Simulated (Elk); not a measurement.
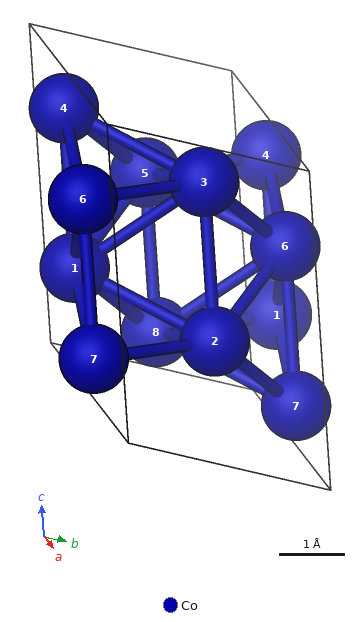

**Figure 1.** The input geometry (ball-and-stick view of the reduced cell, seen slightly off an axis; atoms are numbered from 1 in the order of the input).

## Single-point calculation of Co

Co (P6₃/mmc, 8 atoms in the cell), computed with DFT, PBE, all-electron APW+lo, core hole, Dirac cores, scalar-relativistic bands (Elk 11.2.3 (patched build)).

The structure was built on a prototype by a generator; it need not be a known phase. The run did not end well. It belongs to a series of runs on one base structure; here: hole of 1 electron in 2p3/2 of atom 1 (Co).

**INFO.OUT (set-up, first and last loops)**
```
┌─────────────────────────┐
│ Elk code version 11.2.3 │
└─────────────────────────┘

All units are atomic (Hartree, Bohr, etc.)

┌─────────────────────────────────────────────────┐
│ Ground-state run starting from atomic densities │
└─────────────────────────────────────────────────┘

Lattice vectors :
  -7.061247146       4.076812941       7.626146918
   7.061247146      -4.076812941       7.626146918
   2.353749049       4.076812941      -7.626146918

Reciprocal lattice vectors :
 -0.1433540020E-16  0.7706001476      0.4119501876
  0.6673593040      0.3853000738      0.4119501876
  0.6673593040       1.155900221     -0.1785951300E-16

Unit cell volume      :    585.4315141
Brillouin zone volume :   0.4237049210

Muffin-tin inner radius fraction :   0.1000000000E-01

Nuclei treated as point charges

Species : 1 (Co_h1)
 parameters loaded from : Co_h1.in
 name : cobalt
 nuclear charge    :   -27.00000000
 electronic charge :    27.00000000
 atomic mass :    107428.6517
 muffin-tin radius :    2.220000000
 number of radial points in muffin-tin :    749
 inner part over the whole radius :   0.9926001215E-02
 number on inner part of muffin-tin    :    533
 approximate nuclear radius :   0.7243775530E-04
 number of mesh points to nuclear radius :    265
 atomic positions (lattice), magnetic fields (Cartesian) :
  1 :   0.00000000  0.00000000  0.00000000    0.00000000  0.00000000 -0.50000000

Species : 2 (Co)
 parameters loaded from : Co.in
 name : cobalt
 nuclear charge    :   -27.00000000
 electronic charge :    27.00000000
 atomic mass :    107428.6517
 muffin-tin radius :    2.220000000
 number of radial points in muffin-tin :    749
 inner part over the whole radius :   0.9926001215E-02
 number on inner part of muffin-tin    :    533
 approximate nuclear radius :   0.7243775530E-04
 number of mesh points to nuclear radius :    265
 atomic positions (lattice), magnetic fields (Cartesian) :
  1 :   0.50000000  0.50000000  0.00000000    0.00000000  0.00000000 -0.50000000
  2 :   0.50000000  0.00000000  0.50000000    0.00000000  0.00000000 -0.50000000
  3 :   0.00000000  0.50000000  0.50000000    0.00000000  0.00000000 -0.50000000
  4 :   0.58333333  0.91666667  0.00000000    0.00000000  0.00000000 -0.50000000
  5 :   0.08333333  0.41666667  0.00000000    0.00000000  0.00000000 -0.50000000
  6 :   0.08333333  0.91666667  0.50000000    0.00000000  0.00000000 -0.50000000
  7 :   0.58333333  0.41666667  0.50000000    0.00000000  0.00000000 -0.50000000

Total number of atoms per unit cell :    8
Total muffin-tin volume :    366.6380375
 ratio of muffin-tin to unit cell volume :   0.6262697322

Spin treatment :
 spin-polarised
 global magnetic field (Cartesian) :    0.000000000       0.000000000       0.000000000
 collinear magnetisation in z-direction

Number of Bravais lattice symmetries :    8
Number of crystal symmetries         :    4
Crystal has no inversion symmetry
Complex Hermitian eigensolver will be used

k-point grid :     10    10    10
k-point offset :    0.000000000       0.000000000       0.000000000
k-point set is reduced with full crystal symmetry group
Total number of k-points :      305

Muffin-tin radius times maximum |G+k| :    7.000000000
 using average radius
Maximum |G+k| for APW functions       :    3.153153153
Maximum (1/2)|G+k|²                   :    4.971187404
Maximum |G| for potential and density :    12.00000000
Constant for pseudocharge density :    7
 order of it for each species :   14  14
 order of it for pair densities of each species (exact exchange by exxq0 0: 14) :   10  10
Radial integration step length :    4

G-vector grid sizes :     45    45    35
Number of G-vectors :    17083

Maximum angular momentum used for
 APW functions            :    8
 outer part of muffin-tin :    6
 inner part of muffin-tin :    3

Total nuclear charge    :   -216.0000000
Total core charge       :    95.00000000
Total valence charge    :    121.0000000
Total excess charge     :    0.000000000
Total electronic charge :    216.0000000

Effective Wigner radius, rₛ :   0.8649239284

Number of empty states         :     96
Total number of valence states :    314
Total number of core states    :     96

Third-order local-orbitals added for an l without core states : T
Total number of local-orbitals :    176

Exchange-correlation functional :     20     0     0
 Perdew-Burke-Ernzerhof, Phys. Rev. Lett. 77, 3865 (1996)
 gradient requirement :    1
 generalised gradient approximation (GGA)

Smearing type :    3
 Fermi-Dirac
Smearing width :   0.3000000000E-02
Effective electronic temperature (K) :    947.3250744

Mixing type :    3
 Broyden mixing, J. Phys. A: Math. Gen. 17, L317 (1984)

Kohn-Sham potential initialised from atomic data

┌──────────────────────────────┐
│ Self-consistent loop started │
└──────────────────────────────┘

┌─────────────────┐
│ Loop number : 1 │
└─────────────────┘

Energies :
 Fermi                       :     0.24124320775833
 sum of occupied eigenvalues :     -6431.7801399367
 electron kinetic            :      11271.499881515
 core electron kinetic       :      10182.844682507
 Coulomb                     :     -21916.864595982
 Coulomb potential           :     -17085.611334257
 nuclear-nuclear             :     -2013.4574470378
 electron-nuclear            :     -22801.366889075
 Hartree                     :      2897.9597401306
 Madelung                    :     -13374.058928854
 xc potential                :     -616.76413075760
 xc effective B-field        :    -0.65452161862844
 external B-field            :      0.0000000000000
 exchange                    :     -464.70188892399
 correlation                 :     -10.213166195095
 electron entropic           :    -0.54807931308058E-02
 total energy                :     -11120.285250380
 (external B-field energy excluded from total)

Density of states at Fermi energy :    183.8494203
 (states/Hartree/unit cell)

Estimated indirect band gap :   0.5170455612E-04
 from k-point 295 to k-point 160
Estimated direct band gap   :   0.9058028914E-03
 at k-point 246

Charges :
 core                        :    95.00000000
 valence                     :    121.0000000
 interstitial                :    9.684681760
 muffin-tins (core leakage)
  species : 1 (Co_h1)
   atom 1                    :    26.28133240     (  0.1003965481E-02)
  species : 2 (Co)
   atom 1                    :    25.71189198     (  0.1230858074E-02)
   atom 2                    :    25.73476949     (  0.1230859362E-02)
   atom 3                    :    25.73476949     (  0.1230859362E-02)
   atom 4                    :    25.73731465     (  0.1231240228E-02)
   atom 5                    :    25.73731465     (  0.1231240228E-02)
   atom 6                    :    25.68896279     (  0.1230822376E-02)
   atom 7                    :    25.68896279     (  0.1230822376E-02)
 total in muffin-tins        :    206.3153182
 total calculated charge     :    215.9879147
 total charge                :    216.0000000
 error                       :   0.1208531463E-01

Moments :
 interstitial                :  -0.4809039959
 muffin-tins
  species : 1 (Co_h1)
   atom 1                    :   0.9185406035
  species : 2 (Co)
   atom 1                    :    2.026550334
   atom 2                    :    2.001068597
   atom 3                    :    2.001068597
   atom 4                    :    2.012808311
   atom 5                    :    2.012808311
   atom 6                    :    2.046224352
   atom 7                    :    2.046224352
 total in muffin-tins        :    15.06529346
 total moment                :    14.58438946

┌─────────────────┐
│ Loop number : 2 │
└─────────────────┘

Energies :
 Fermi                       :     0.24150588027524
 sum of occupied eigenvalues :     -6431.7611130196
 electron kinetic            :      11268.147425561
 core electron kinetic       :      10180.692473077
 Coulomb                     :     -21917.300227347
 Coulomb potential           :     -17085.397926641
 nuclear-nuclear             :     -2013.4574470378
 electron-nuclear            :     -22802.460243234
 Hartree                     :      2898.6174629245
 Madelung                    :     -13374.601264027
 xc potential                :     -613.72187804414
 xc effective B-field        :    -0.65159971100746
 external B-field            :      0.0000000000000
 exchange                    :     -464.74090234005
 correlation                 :     -10.213146784267
 electron entropic           :    -0.55010315207988E-02
 total energy                :     -11124.112351942
 (external B-field energy excluded from total)

Density of states at Fermi energy :    184.6975496
 (states/Hartree/unit cell)

Estimated indirect band gap :   0.3825375503E-04
 from k-point 111 to k-point 146
Estimated direct band gap   :   0.1007870248E-02
 at k-point 71

Charges :
 core                        :    95.00000000
 valence                     :    121.0000000
 interstitial                :    9.666047400
 muffin-tins (core leakage)
  species : 1 (Co_h1)
   atom 1                    :    26.23771368     (  0.1005372041E-02)
  species : 2 (Co)
   atom 1                    :    25.72142086     (  0.1229057797E-02)
   atom 2                    :    25.74015949     (  0.1229194596E-02)
   atom 3                    :    25.74015949     (  0.1229194596E-02)
   atom 4                    :    25.74463882     (  0.1229541556E-02)
   atom 5                    :    25.74463882     (  0.1229541556E-02)
   atom 6                    :    25.70261072     (  0.1228872117E-02)
   atom 7                    :    25.70261072     (  0.1228872117E-02)
 total in muffin-tins        :    206.3339526
 total calculated charge     :    215.9879218
 total charge                :    216.0000000
 error                       :   0.1207823952E-01

Moments :
 interstitial                :  -0.4843307826
 muffin-tins
  species : 1 (Co_h1)
   atom 1                    :   0.9482777274
  species : 2 (Co)
   atom 1                    :    2.018895578
   atom 2                    :    1.996517278
   atom 3                    :    1.996517278
   atom 4                    :    2.006306233
   atom 5                    :    2.006306233
   atom 6                    :    2.035483270
   atom 7                    :    2.035483270
 total in muffin-tins        :    15.04378687
 total moment                :    14.55945609

RMS change in Kohn-Sham potential (target) :    4.023623537     (  0.1000000000E-05)
Absolute change in total energy (target)   :    3.827101562     (  0.1000000000E-04)

[... loops left out ...]

┌─────────────────┐
│ Loop number : 5 │
└─────────────────┘

Energies :
 Fermi                       :     0.31075724848935
 sum of occupied eigenvalues :     -6415.5488657678
 electron kinetic            :      11271.647496951
 core electron kinetic       :      10182.217247252
 Coulomb                     :     -21912.945713781
 Coulomb potential           :     -17072.305239111
 nuclear-nuclear             :     -2013.4574470378
 electron-nuclear            :     -22806.940377551
 Hartree                     :      2907.4521108078
 Madelung                    :     -13376.793094225
 xc potential                :     -614.81327855532
 xc effective B-field        :    -0.19130351634729
 external B-field            :      0.0000000000000
 exchange                    :     -464.86613730183
 correlation                 :     -10.241555927537
 electron entropic           :    -0.94762652727613E-02
 total energy                :     -11116.415386324
 (external B-field energy excluded from total)

Density of states at Fermi energy :    317.0501453
 (states/Hartree/unit cell)

Estimated indirect band gap :   0.2946240619E-04
 from k-point 9 to k-point 208
Estimated direct band gap   :   0.4130311277E-03
 at k-point 288

Charges :
 core                        :    95.00000000
 valence                     :    121.0000000
 interstitial                :    9.551251544
 muffin-tins (core leakage)
  species : 1 (Co_h1)
   atom 1                    :    26.98571800     (  0.9892782806E-03)
  species : 2 (Co)
   atom 1                    :    24.84402028     (  0.1256331115E-02)
   atom 2                    :    27.72818208     (  0.1145189129E-02)
   atom 3                    :    27.72818208     (  0.1145189129E-02)
   atom 4                    :    25.34072931     (  0.1242701219E-02)
   atom 5                    :    25.34072931     (  0.1242701219E-02)
   atom 6                    :    24.24059369     (  0.1264536959E-02)
   atom 7                    :    24.24059369     (  0.1264536959E-02)
 total in muffin-tins        :    206.4487485
 total calculated charge     :    215.9878513
 total charge                :    216.0000000
 error                       :   0.1214869209E-01

Moments :
 interstitial                :  -0.3987042813
 muffin-tins
  species : 1 (Co_h1)
   atom 1                    :   0.1890472411
  species : 2 (Co)
   atom 1                    :    1.117770150
   atom 2                    :   0.2661093579
   atom 3                    :   0.2661093579
   atom 4                    :    1.256367309
   atom 5                    :    1.256367309
   atom 6                    :    1.270499162
   atom 7                    :    1.270499162
 total in muffin-tins        :    6.892769049
 total moment                :    6.494064768

RMS change in Kohn-Sham potential (target) :    1.696387295     (  0.1000000000E-05)
Absolute change in total energy (target)   :   0.6067659117     (  0.1000000000E-04)

┌─────────────────┐
│ Loop number : 6 │
└─────────────────┘
```

**File EVALCORE.OUT**
```
Species :    1 (Co_h1), atom :    1
 n =  1, l =  0, k =  1 :   -281.0433284
 n =  2, l =  0, k =  1 :   -33.72855484
 n =  2, l =  1, k =  1 :   -29.58710430
 n =  2, l =  1, k =  2 :   -29.02226462
 n =  3, l =  0, k =  1 :   -3.320777663

Species :    2 (Co), atom :    1
 n =  1, l =  0, k =  1 :   -278.3396625
 n =  2, l =  0, k =  1 :   -32.38491637
 n =  2, l =  1, k =  1 :   -28.00719829
 n =  2, l =  1, k =  2 :   -27.46248078
 n =  3, l =  0, k =  1 :   -3.146594674

Species :    2 (Co), atom :    2
 n =  1, l =  0, k =  1 :   -278.5070593
 n =  2, l =  0, k =  1 :   -32.54679236
 n =  2, l =  1, k =  1 :   -28.17050852
 n =  2, l =  1, k =  2 :   -27.62564385
 n =  3, l =  0, k =  1 :   -3.263339251

Species :    2 (Co), atom :    3
 n =  1, l =  0, k =  1 :   -278.5070593
 n =  2, l =  0, k =  1 :   -32.54679236
 n =  2, l =  1, k =  1 :   -28.17050852
 n =  2, l =  1, k =  2 :   -27.62564385
 n =  3, l =  0, k =  1 :   -3.263339251

Species :    2 (Co), atom :    4
 n =  1, l =  0, k =  1 :   -278.3576509
 n =  2, l =  0, k =  1 :   -32.40261936
 n =  2, l =  1, k =  1 :   -28.02501935
 n =  2, l =  1, k =  2 :   -27.48028936
 n =  3, l =  0, k =  1 :   -3.159331666

Species :    2 (Co), atom :    5
 n =  1, l =  0, k =  1 :   -278.3576509
 n =  2, l =  0, k =  1 :   -32.40261936
 n =  2, l =  1, k =  1 :   -28.02501935
 n =  2, l =  1, k =  2 :   -27.48028936
 n =  3, l =  0, k =  1 :   -3.159331666

Species :    2 (Co), atom :    6
 n =  1, l =  0, k =  1 :   -278.3237556
 n =  2, l =  0, k =  1 :   -32.37005202
 n =  2, l =  1, k =  1 :   -27.99211145
 n =  2, l =  1, k =  2 :   -27.44741599
 n =  3, l =  0, k =  1 :   -3.136910288

Species :    2 (Co), atom :    7
 n =  1, l =  0, k =  1 :   -278.3237556
 n =  2, l =  0, k =  1 :   -32.37005202
 n =  2, l =  1, k =  1 :   -27.99211145
 n =  2, l =  1, k =  2 :   -27.44741599
 n =  3, l =  0, k =  1 :   -3.136910288
```

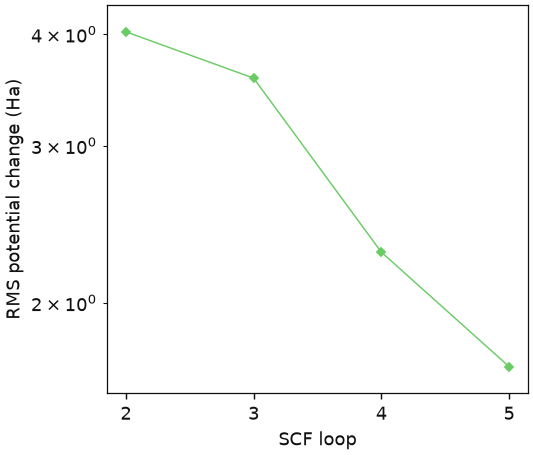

**Figure 2.** Convergence of the self-consistent field: RMS potential change against the SCF loop. The run ended after 5 loops.

The run was set up as follows.

**Input file (elk.in)**
```
tasks
  0

xctype
  20

rgkmax
  7.0

gmaxvr
  12.0

lmaxapw
  8

lmaxo
  6

lmaxi
  3

nrmtscf
  1.5

nempty
  12

epspot
  1e-06

epsengy
  1e-05

maxscl
  120

lradstp
  4

swidth
  0.003

reducebf
  0.5

spinpol
  .true.

sppath
  './'

avec
  -7.06124714591 4.07681294051 7.62614691758
  7.06124714591 -4.07681294051 7.62614691758
  2.35374904865 4.07681294051 -7.62614691758

atoms
  2
  'Co_h1.in'
  1
  0.958333333000 0.291666667000 0.000000000000   0.000 0.000 -0.500
  'Co.in'
  7
  0.458333333000 0.791666667000 0.000000000000   0.000 0.000 -0.500
  0.458333333000 0.291666667000 0.500000000000   0.000 0.000 -0.500
  0.958333333000 0.791666667000 0.500000000000   0.000 0.000 -0.500
  0.541666667000 0.208333333000 0.000000000000   0.000 0.000 -0.500
  0.041666667000 0.708333333000 0.000000000000   0.000 0.000 -0.500
  0.041666667000 0.208333333000 0.500000000000   0.000 0.000 -0.500
  0.541666667000 0.708333333000 0.500000000000   0.000 0.000 -0.500

ngridk
  10 10 10
```

Run as:
```bash
OMP_NUM_THREADS=2 elk
```

**Outcome**

```json
{"quantity": "outcome", "value": "stopped at the time limit"}
{"quantity": "space group (tolerance 0.01 Å)", "value": "P6₃/mmc (194)"}
{"quantity": "hardware", "value": "2 threads of Intel Xeon (Granite Rapids), 64 GiB of memory available, shared host"}
{"quantity": "wall time", "value": "20 min (CPU time 39 min)"}
{"quantity": "peak memory", "value": "1 GiB"}
```

**Diagnosis**

The run was cut off by its time limit, so the output is incomplete.
